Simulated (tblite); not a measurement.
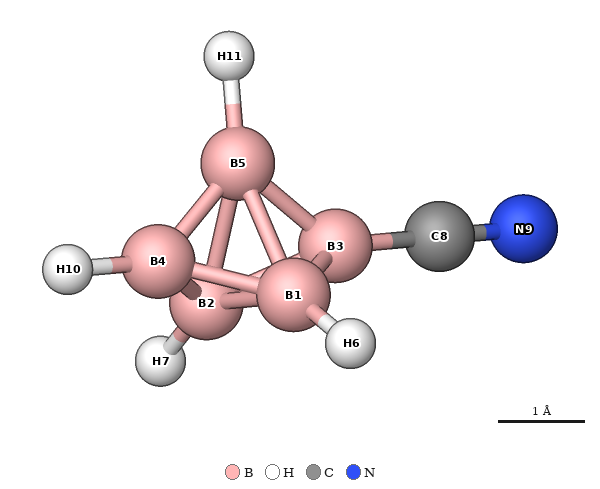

*The structure (ball-and-stick view, seen at a tilt; atoms are numbered from 1 in the order of the input).*

Bond lengths as drawn: B–B 1.63 to 1.84 Å, B–C 1.47 Å, B–H 1.26 to 1.28 Å and C–N 1.19 Å.

# Property calculation of CH4B5N (charge −2)

CH4B5N, charge −2, computed with GFN2-xTB, R-SCC (tblite 0.8.0).

The geometry comes from this level: GFN2-xTB.

## What the program printed
```
------------------------------------------------------------
  cycle        total energy    energy error   density error
------------------------------------------------------------
      1     -11.79284818677  -1.1973768E+01   4.0420806E-01
      2     -9.439730328820   2.3531179E+00   5.2000905E-01
      3     -13.24732741899  -3.8075971E+00   2.8143258E-01
      4     -13.19894721778   4.8380201E-02   1.9056149E-01
      5     -13.14969874105   4.9248477E-02   1.3505498E-01
      6     -13.28809475763  -1.3839602E-01   4.9548403E-02
      7     -13.30397028251  -1.5875525E-02   3.8302518E-02
      8     -13.31538596898  -1.1415686E-02   2.7796192E-02
      9     -13.32405603514  -8.6700662E-03   1.1653466E-02
     10     -13.32495742528  -9.0139014E-04   9.2981644E-03
     11     -13.32518577478  -2.2834950E-04   3.8276341E-03
     12     -13.32539836472  -2.1258994E-04   1.2617961E-03
     13     -13.32541518698  -1.6822262E-05   5.7498411E-04
     14     -13.32541625451  -1.0675314E-06   1.6417558E-04
     15     -13.32541620438   5.0130582E-08   1.5043443E-04
     16     -13.32541661969  -4.1531190E-07   1.2215144E-05
------------------------------------------------------------

 total:                                   0.004 sec
Energy: -13.32541662 Eh
  MO   occupation   energy/eV
  11     2.0000       1.1525
  12     2.0000       1.5559
  13     2.0000       1.5562
  14     2.0000       2.6195
  15     2.0000       2.6203
  16     0.0000       5.3796
  17     0.0000       5.3820
  18     0.0000       7.8939
  19     0.0000       7.8945
|mu|: 5.5149 D, components -3.3488 -3.0953 3.1014
atom     charge    atomic energy/Eh
B 1      0.0621      -1.211856
B 2      0.0621      -1.211850
B 3     -0.0658      -1.258492
B 4     -0.0146      -1.213222
B 5      0.0621      -1.211868
H 6     -0.3495      -0.534952
H 7     -0.3494      -0.534936
C 8     -0.0551      -2.120708
N 9     -0.6207      -2.952941
H 10    -0.3823      -0.539683
H 11    -0.3491      -0.534908
Wiberg-Mayer bond orders above 0.3:
  B1-B2  0.455
  B1-B3  0.807
  B2-B3  0.806
  B1-B4  0.904
  B2-B4  0.905
  B1-B5  0.455
  B2-B5  0.454
  B3-B5  0.805
  B4-B5  0.906
  B1-H6  0.848
  B2-H7  0.848
  B3-C8  1.170
  C8-N9  2.487
  B4-H10  0.838
  B5-H11  0.848
traceless quadrupole (xx xy yy xz yz zz, e bohr^2): [ -1.9277 -35.6322   0.9855  35.6794  32.9858   0.9422]
```

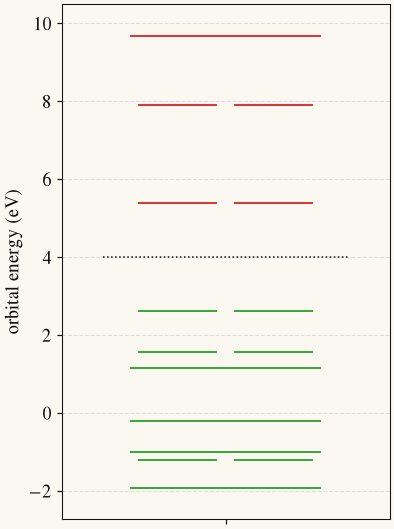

*Orbital energies near the frontier; the dotted line parts filled from empty levels, and levels within 0.02 eV of each other stand side by side.*

Highest filled 2.62 eV, lowest empty 5.38 eV, 2.76 eV apart.

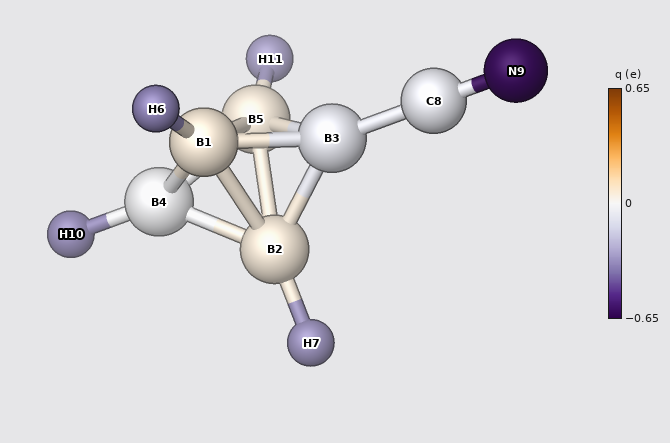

*Mulliken charges, as the colour of each atom (ball-and-stick view, seen at a tilt; atoms are numbered from 1 in the order of the input).*

By element: B −0.07 to +0.06, H −0.38 to −0.35, C −0.06 and N −0.62 e.

The run was set up as follows.

## The input (calc.py)
```python
"""GFN2-xTB single point with population analysis"""
import json
import numpy as np
from tblite.interface import Calculator

symbols = ["B", "B", "B", "B", "B", "H", "H", "C", "N", "H", "H"]
numbers = np.array([5, 5, 5, 5, 5, 1, 1, 6, 7, 1, 1])
positions = np.array([
    [-0.105120, 0.458060, 1.026400],
    [0.426120, -1.039720, 0.102090],
    [0.538170, 0.497500, -0.495330],
    [-0.987910, -0.913110, 0.911700],
    [-1.017610, -0.062290, -0.482840],
    [0.050980, 1.260650, 1.983150],
    [1.213300, -2.011480, -0.038110],
    [1.433400, 1.324910, -1.324890],
    [2.155140, 1.992740, -1.995390],
    [-1.765870, -1.632490, 1.629990],
    [-1.940590, 0.125250, -1.316790],
]) / 0.52917721  # angstrom to bohr

tb = Calculator("GFN2-xTB", numbers, positions, charge=-2, uhf=0)
tb.add("bond-orders")
tb.add("molecular-multipoles")
result = tb.singlepoint()

thr = 0.3
print(f"Energy: {result.get('energy'):.8f} Eh")
eps = np.atleast_2d(result.get("orbital-energies")) * 27.211386
occ = np.atleast_2d(result.get("orbital-occupations"))
filled = occ.sum(axis=0) if eps.shape[0] == 1 else occ[0]
homo = np.nonzero(filled > 0.5)[0].max()
print("  MO   occupation   energy/eV")
for i in range(max(0, homo - 4), min(eps.shape[1], homo + 5)):
    print(f"{i + 1:4d} {filled[i]:10.4f} {eps[0, i]:12.4f}")
mu = result.get("dipole") * 2.541746
print(f"|mu|: {np.linalg.norm(mu):.4f} D, components " + " ".join(f"{c:.4f}" for c in mu))
q = result.get("charges")
print("atom     charge    atomic energy/Eh")
for i, (s, e) in enumerate(zip(symbols, result.get("energies"))):
    print(f"{s:<2}{i + 1:<3} {q[i]:9.4f} {e:14.6f}")
bo = result.get("bond-orders")
bo = bo[..., 0] if bo.ndim == 3 else bo
print("Wiberg-Mayer bond orders above {}:".format(thr))
for i in range(len(symbols)):
    for k in range(i):
        if bo[i, k] > thr:
            print(f"  {symbols[k]}{k + 1}-{symbols[i]}{i + 1}  {bo[i, k]:.3f}")
print("traceless quadrupole (xx xy yy xz yz zz, e bohr^2):", np.round(result.get("quadrupole"), 4))
out = {k: np.asarray(result.get(k)).tolist() for k in ("energy", "gradient", "charges", "dipole", "orbital-energies", "orbital-occupations", "bond-orders", "energies", "quadrupole")}
out.update(symbols=symbols, positions=(positions * 0.529177210903).tolist())
json.dump(out, open("results.json", "w"))
```

Command:
```bash
python calc.py
```

## Summary

- outcome: converged
- total energy: −13.325417 hartree
- basis functions: 32
- largest force: 0.004 eV/Å
- HOMO: 2.62 eV
- LUMO: 5.38 eV
- hardware: 1 thread of Arm Neoverse V2, 256 GiB of memory available, shared host
- peak memory: 0.04 GiB

Cost: the tblite run behind this (11 atoms in its input) needed 0.12 s (wall time) on one thread of Arm Neoverse V2. The machine was shared, so the time is rough.
